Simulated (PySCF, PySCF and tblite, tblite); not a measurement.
# fluorodimethoxyborane (C2H6BFO2): a path driven as rotation about a bond, and NMR exchange

How fast is rotation about a bond in fluorodimethoxyborane (C2H6BFO2) (`COB(F)OC`), and when do the exchanging lines merge?

Programs: PySCF 2.14.0 with density-fitted response routines of our own, and tblite 0.8.0. All values are computed, except where a source is named. Atoms count from 0 throughout.

## 1. The molecule as given

12 atoms, charge 0, multiplicity 1; geometry from: force field or distance geometry start.

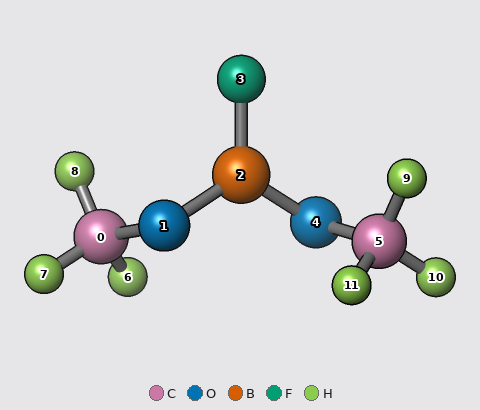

The starting geometry (carbon pink, oxygen blue, boron orange, fluorine teal, hydrogen green), atoms numbered.

## 2. GFN2-xTB relaxation, start minimum

Job settings and geometry (Å):

```
{"job": {"xc": "GFN2-xTB", "basis": "xTB", "kind": "relax"}, "charge": 0, "multiplicity": 1}
C     -2.008800    -0.176400    -0.605000
O     -0.798400    -0.839000    -0.428900
B     -0.098800    -0.255900     0.745700
F     -0.337500    -0.780600     2.056500
O      0.809000     0.882500     0.565500
C      2.099900     0.379700     0.330400
H     -1.863800     0.910100    -0.835800
H     -2.526000    -0.616800    -1.474700
H     -2.687900    -0.303700     0.274900
H      2.473200    -0.203700     1.211700
H      2.791800     1.236600     0.193900
H      2.148700    -0.233600    -0.596700
```

Started as:

```bash
$ OMP_NUM_THREADS=1 python ens_run.py task.json out
```

One launch serves the whole session.

Log:

```text
step      E/eV     max force
  0    -585.03766    3.523
  1    -585.47830    2.108
  2    -585.68864    1.353
  3    -585.72722    0.639
  4    -585.75146    0.371
  5    -585.76726    0.490
  6    -585.79229    0.388
  7    -585.80980    0.317
  8    -585.82482    0.283
  9    -585.84206    0.308
 10    -585.86677    0.560
 11    -585.89818    0.718
 12    -585.93441    0.663
 13    -585.96814    0.387
 14    -585.98927    0.337
 15    -586.00036    0.291
 16    -586.00700    0.191
 17    -586.01025    0.143
 18    -586.01194    0.115
 19    -586.01343    0.133
 20    -586.01664    0.183
 21    -586.02440    0.286
 22    -586.03959    0.495
 23    -586.06319    0.703
 24    -586.12859    1.351
 25    -586.23079    0.721
 26    -586.31312    0.789
 27    -586.38776    0.662
 28    -586.41759    0.876
 29    -586.46925    1.048
 30    -586.48161    0.743
 31    -586.51559    0.337
 32    -586.53100    0.356
 33    -586.55966    0.431
 34    -586.57881    0.451
 35    -586.61216    0.512
 36    -586.65693    0.525
 37    -586.71058    0.557
 38    -586.74159    0.497
 39    -586.74125    0.677
 40    -586.76671    0.263
 41    -586.77152    0.175
 42    -586.77688    0.155
 43    -586.77878    0.141
 44    -586.77983    0.070
 45    -586.78028    0.052
 46    -586.78065    0.044
 47    -586.78087    0.038
 48    -586.78102    0.034
 49    -586.78119    0.036
 50    -586.78143    0.044
 51    -586.78170    0.047
 52    -586.78199    0.052
 53    -586.78236    0.051
 54    -586.78296    0.062
 55    -586.78386    0.086
 56    -586.78479    0.076
 57    -586.78536    0.055
 58    -586.78559    0.035
 59    -586.78570    0.032
 60    -586.78579    0.026
 61    -586.78586    0.021
 62    -586.78590    0.017
 63    -586.78594    0.022
 64    -586.78599    0.027
 65    -586.78605    0.025
 66    -586.78610    0.018
 67    -586.78613    0.015
 68    -586.78615    0.009
 69    -586.78616    0.008
 70    -586.78617    0.006
 71    -586.78617    0.005
 72    -586.78617    0.003
 73    -586.78617    0.002
```

The energy fell by 1.749 eV, and the atoms moved 0.78 Å (root mean square).

## 3. Relaxed scan, rotation

Job settings and geometry (Å):

```
{"job": {"xc": "GFN2-xTB", "basis": "xTB", "coordinate": [["t", [1, 2, 4, 5], 0.5], ["t", [3, 2, 4, 5], 0.5]], "kind": "drive"}, "charge": 0, "multiplicity": 1}
C     -2.358095    -0.153702    -0.441736
O     -1.025593     0.219808    -0.734343
B      0.004279     0.015605     0.092383
F     -0.192135    -0.572663     1.299914
O      1.228653     0.399697    -0.280240
C      2.385163     0.233065     0.516817
H     -2.993628     0.719566    -0.596894
H     -2.655470    -0.945791    -1.131981
H     -2.462731    -0.507727     0.585127
H      2.154395    -0.246274     1.469534
H      2.819669     1.217874     0.698006
H      3.096690    -0.380144    -0.039165
```

Log:

```text
point  coordinate     E/eV
  0    104.600     -586.76611
  1    119.300     -586.70915
  2    134.200     -586.62237
  3    149.200     -586.52532
  4    164.500     -586.44779
  5    180.000     -586.41730
  6    195.500     -586.44724
  7    210.800     -586.52212
  8    225.900     -586.62587
  9    240.800     -586.72157
 10    255.400     -586.78908
 11    270.000     -586.81217
```

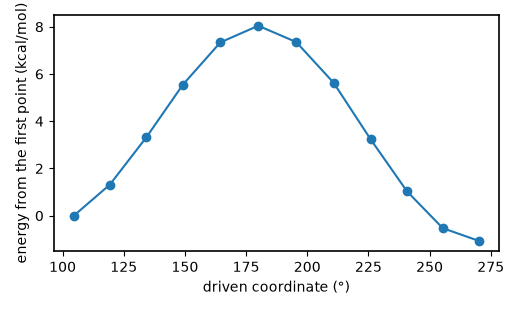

Energy along the scan.

## 4. Nudged elastic band, leg 1

Changed since step 3:

```diff
@@ -1,2 +1,2 @@
-{"job": {"xc": "GFN2-xTB", "basis": "xTB", "coordinate": [["t", [1, 2, 4, 5], 0.5], ["t", [3, 2, 4, 5], 0.5]], "kind": "drive"}, "charge": 0, "multiplicity": 1}
+{"job": {"xc": "GFN2-xTB", "basis": "xTB", "kind": "neb"}, "charge": 0, "multiplicity": 1}
 C     -2.358095    -0.153702    -0.441736
```

Log:

```text
image   E - E0 / eV
  0       0.0000
  1       0.0789
  2       0.2761
  3       0.3682
  4       0.0737
  5      -0.0247
  6      -0.0327
```

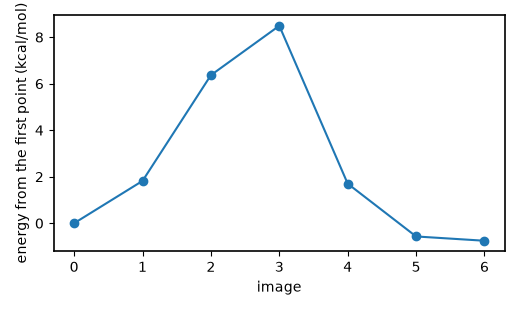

Energy along the band.

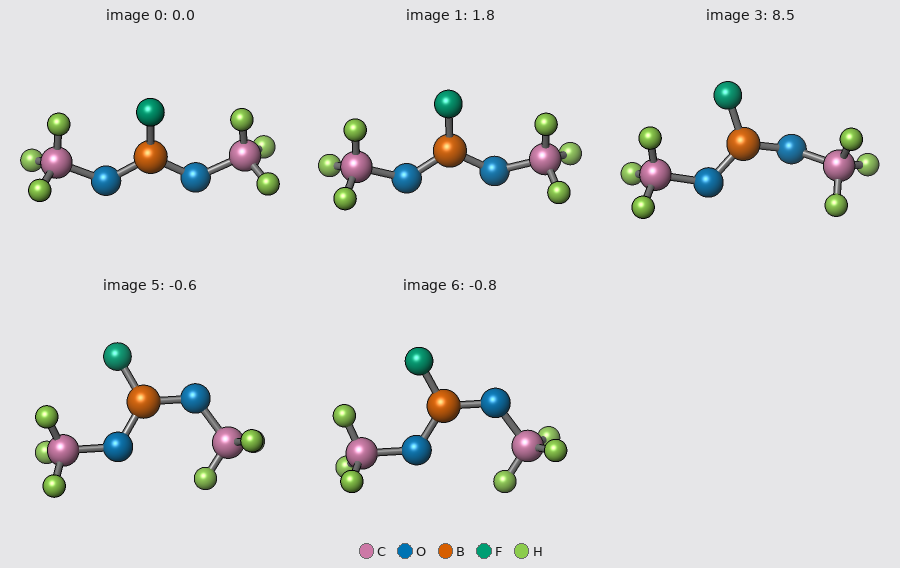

Images along the band, with energies in kcal/mol.

## 5. Saddle search, leg 1

Job settings and geometry (Å):

```
{"job": {"xc": "GFN2-xTB", "basis": "xTB", "kind": "saddle"}, "charge": 0, "multiplicity": 1}
C     -2.224746    -0.294383    -0.685727
O     -0.848900     0.045896    -0.703313
B     -0.131839     0.253405     0.406126
F     -0.737110     0.075161     1.606747
O      1.110318     0.754252     0.412157
C      2.386282     0.177121     0.281245
H     -2.815000     0.599804    -0.896043
H     -2.394518    -1.036083    -1.466024
H     -2.519031    -0.698066     0.284356
H      2.580261    -0.509339     1.111773
H      3.107399     0.994462     0.313886
H      2.486884    -0.362232    -0.665184
```

Log:

```text
step      E/eV     max force
  0    -586.41799   0.0382
  1    -586.41978   0.1067
  2    -586.41837   0.0364
  3    -586.41982   0.0440
  4    -586.42021   0.1003
  5    -586.42017   0.0215
  6    -586.42059   0.0154
  7    -586.42080   0.0519
  8    -586.42075   0.0058
  9    -586.42090   0.0153
 10    -586.42098   0.0169
 11    -586.42101   0.0028
lowest wavenumbers (cm-1): -173.0 80.8 112.1 121.9 202.6 226.6
```

Point group C1; 1 imaginary mode, 173i cm⁻¹, carried by O4, C5, F3, H9. Steps downhill from it reached both ends.

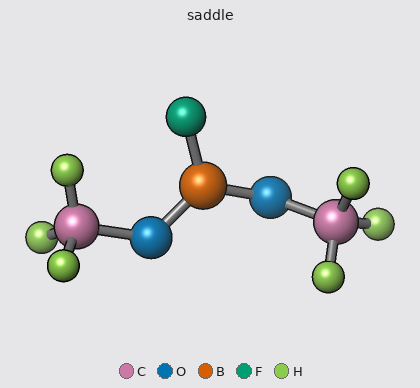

The saddle point.

## 6. Shieldings, start: PBE0/pcSseg-1

Job settings and geometry (Å):

```
{"job": {"kind": "nmr", "xc": "PBE0", "basis": "pcSseg-1", "pop": false}, "charge": 0, "multiplicity": 1}
C     -2.358095    -0.153702    -0.441736
O     -1.025593     0.219808    -0.734343
B      0.004279     0.015605     0.092383
F     -0.192135    -0.572663     1.299914
O      1.228653     0.399697    -0.280240
C      2.385163     0.233065     0.516817
H     -2.993628     0.719566    -0.596894
H     -2.655470    -0.945791    -1.131981
H     -2.462731    -0.507727     0.585127
H      2.154395    -0.246274     1.469534
H      2.819669     1.217874     0.698006
H      3.096690    -0.380144    -0.039165
```

Log:

```text
coarse grid: 10240 points
cycle   1  E = -354.5145366968  dE =  7.339e-01  |g| = 8.308e-01  |ddm| = 2.817e+00
cycle   2  E = -354.4177359112  dE =  9.680e-02  |g| = 1.133e+00  |ddm| = 1.060e+00
cycle   3  E = -354.6292749058  dE = -2.115e-01  |g| = 7.971e-02  |ddm| = 6.414e-01
cycle   4  E = -354.6300516167  dE = -7.767e-04  |g| = 4.522e-02  |ddm| = 5.327e-02
cycle   5  E = -354.6303399072  dE = -2.883e-04  |g| = 6.316e-03  |ddm| = 2.179e-02
cycle   6  E = -354.6303462715  dE = -6.364e-06  |g| = 1.617e-03  |ddm| = 4.472e-03
final grid: 99880 points
cycle   7  E = -354.6889343073  dE = -2.895e-05  |g| = 1.269e-02  |ddm| = 1.733e-02
cycle   8  E = -354.6889016489  dE =  3.266e-05  |g| = 1.897e-02  |ddm| = 1.435e-02
cycle   9  E = -354.6889606969  dE = -5.905e-05  |g| = 9.314e-04  |ddm| = 9.154e-03
cycle  10  E = -354.6889608785  dE = -1.817e-07  |g| = 2.093e-04  |ddm| = 7.041e-04
cycle  11  E = -354.6889608860  dE = -7.455e-09  |g| = 6.758e-05  |ddm| = 1.508e-04
cycle  12  E = -354.6889608867  dE = -6.688e-10  |g| = 2.061e-05  |ddm| = 4.597e-05
converged SCF energy = -354.6889608867

GIAO shielding tensors (ppm)
atom      isotropic    diamagn.    paramagn.     s11        s22        s33       span
  0 C      132.387     243.222    -110.836    103.030    109.998    184.131     81.100
  1 O      271.627     395.645    -124.018    159.936    318.180    336.765    176.829
  2 B       86.334     199.892    -113.558     70.789     80.631    107.582     36.793
  3 F      324.407     472.377    -147.970    195.790    338.805    438.625    242.835
  4 O      271.527     395.706    -124.179    159.615    318.125    336.840    177.226
  5 C      132.387     243.150    -110.763    102.940    110.050    184.171     81.231
  6 H       27.874      27.839       0.035     23.658     25.779     34.184     10.526
  7 H       27.881      28.078      -0.197     23.693     25.694     34.256     10.562
  8 H       27.469      29.290      -1.821     23.212     26.934     32.261      9.049
  9 H       27.458      29.254      -1.797     23.186     26.958     32.228      9.042
 10 H       27.878      27.850       0.028     23.673     25.735     34.226     10.553
 11 H       27.875      27.947      -0.072     23.665     25.735     34.225     10.560
```

Wall time 14 s (1 thread of Arm Neoverse N1, shared host); peak memory 0.62 GiB.

This run: HOMO -8.28 eV, LUMO 1.71 eV; dipole 0.95 D.

## 7. Shieldings, saddle of leg 1: PBE0/pcSseg-1

Job settings and geometry (Å):

```
{"job": {"kind": "nmr", "xc": "PBE0", "basis": "pcSseg-1", "pop": false}, "charge": 0, "multiplicity": 1}
C     -2.219854    -0.270017    -0.687746
O     -0.864768     0.136856    -0.657863
B     -0.123540     0.247012     0.444440
F     -0.661668    -0.097988     1.639245
O      1.105198     0.795424     0.425366
C      2.365324     0.184421     0.271467
H     -2.815980     0.557282    -1.076385
H     -2.301267    -1.124707    -1.361409
H     -2.577004    -0.546000     0.305433
H      2.552521    -0.531622     1.077810
H      3.109535     0.979736     0.311450
H      2.431504    -0.330397    -0.691808
```

Log:

```text
coarse grid: 10240 points
cycle   1  E = -354.4984399351  dE =  7.331e-01  |g| = 8.432e-01  |ddm| = 2.816e+00
cycle   2  E = -354.4005304454  dE =  9.791e-02  |g| = 1.148e+00  |ddm| = 1.087e+00
cycle   3  E = -354.6169855121  dE = -2.165e-01  |g| = 7.078e-02  |ddm| = 6.539e-01
cycle   4  E = -354.6175446540  dE = -5.591e-04  |g| = 4.509e-02  |ddm| = 5.091e-02
cycle   5  E = -354.6178350007  dE = -2.903e-04  |g| = 6.499e-03  |ddm| = 2.215e-02
cycle   6  E = -354.6178414587  dE = -6.458e-06  |g| = 1.887e-03  |ddm| = 4.518e-03
final grid: 99880 points
cycle   7  E = -354.6768539835  dE = -2.849e-05  |g| = 1.218e-02  |ddm| = 1.667e-02
cycle   8  E = -354.6768248906  dE =  2.909e-05  |g| = 1.804e-02  |ddm| = 1.384e-02
cycle   9  E = -354.6768786592  dE = -5.377e-05  |g| = 1.088e-03  |ddm| = 8.724e-03
cycle  10  E = -354.6768788988  dE = -2.397e-07  |g| = 2.033e-04  |ddm| = 7.402e-04
cycle  11  E = -354.6768789050  dE = -6.160e-09  |g| = 8.739e-05  |ddm| = 1.677e-04
cycle  12  E = -354.6768789062  dE = -1.214e-09  |g| = 2.547e-05  |ddm| = 6.050e-05
cycle  13  E = -354.6768789063  dE = -1.170e-10  |g| = 6.087e-06  |ddm| = 1.661e-05
converged SCF energy = -354.6768789063

GIAO shielding tensors (ppm)
atom      isotropic    diamagn.    paramagn.     s11        s22        s33       span
  0 C      131.771     242.858    -111.087    102.763    108.607    183.942     81.179
  1 O      252.684     396.348    -143.663    127.563    296.114    334.375    206.811
  2 B       85.989     199.856    -113.867     71.931     80.191    105.845     33.914
  3 F      300.482     471.887    -171.405    160.217    337.487    403.743    243.526
  4 O      306.496     397.073     -90.577    266.575    274.502    378.410    111.836
  5 C      130.779     242.486    -111.707    103.142    105.303    183.891     80.749
  6 H       27.866      27.737       0.129     23.703     25.699     34.196     10.493
  7 H       27.882      28.271      -0.389     23.718     25.829     34.099     10.381
  8 H       27.409      28.902      -1.493     23.286     26.810     32.130      8.844
  9 H       27.654      28.538      -0.883     23.371     25.727     33.865     10.494
 10 H       27.656      27.433       0.223     23.822     25.410     33.735      9.913
 11 H       27.697      29.386      -1.689     23.364     25.938     33.788     10.424
```

Run time: 19 s. Hardware: 1 thread of Arm Neoverse N1, shared host; peak memory 0.63 GiB.

This run: HOMO -8.26 eV, LUMO 1.21 eV; dipole 1.59 D.

Orbitals, density, ELF and potential are computed afterwards from the orbital file.

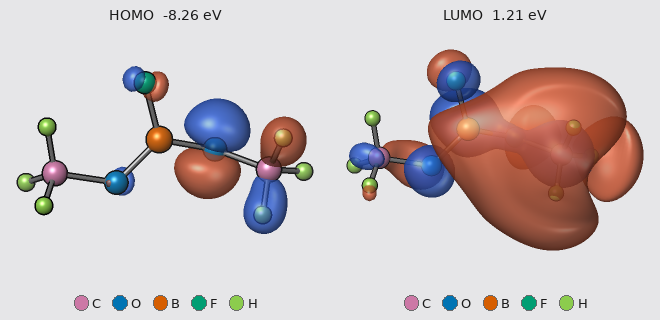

PBE0/pcSseg-1 orbitals near the gap, drawn at the value that encloses 70 % of each; the two colours are the two signs.

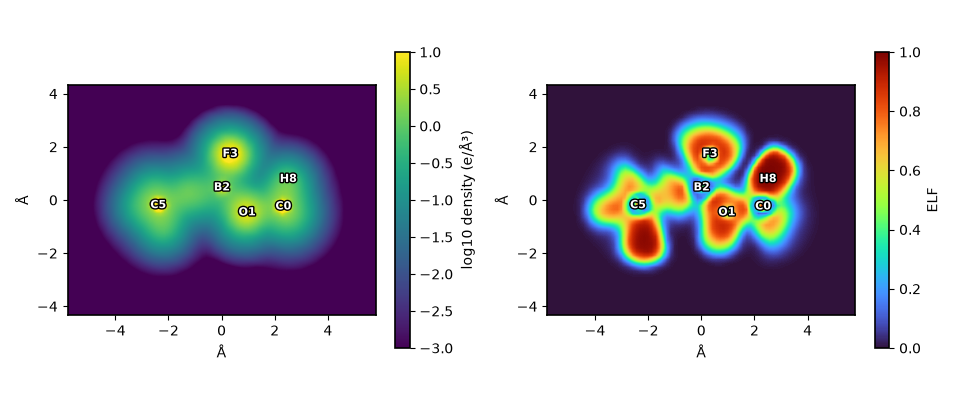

Density (left) and ELF (right) in a plane through or near 6 of the atoms.

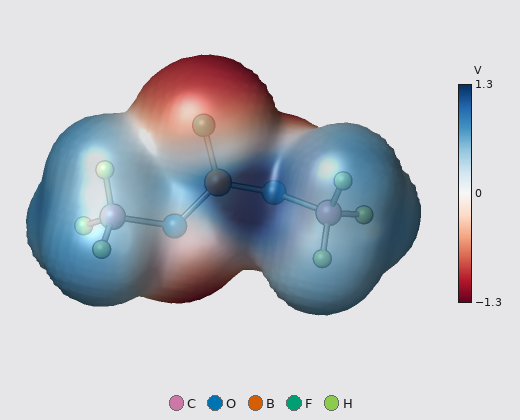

Electrostatic potential on the surface of density 0.002 e/bohr³; red is low, blue high. It runs from -1.30 V near O1 to 1.23 V near B2.

(Part 1 of 2 ends here.)
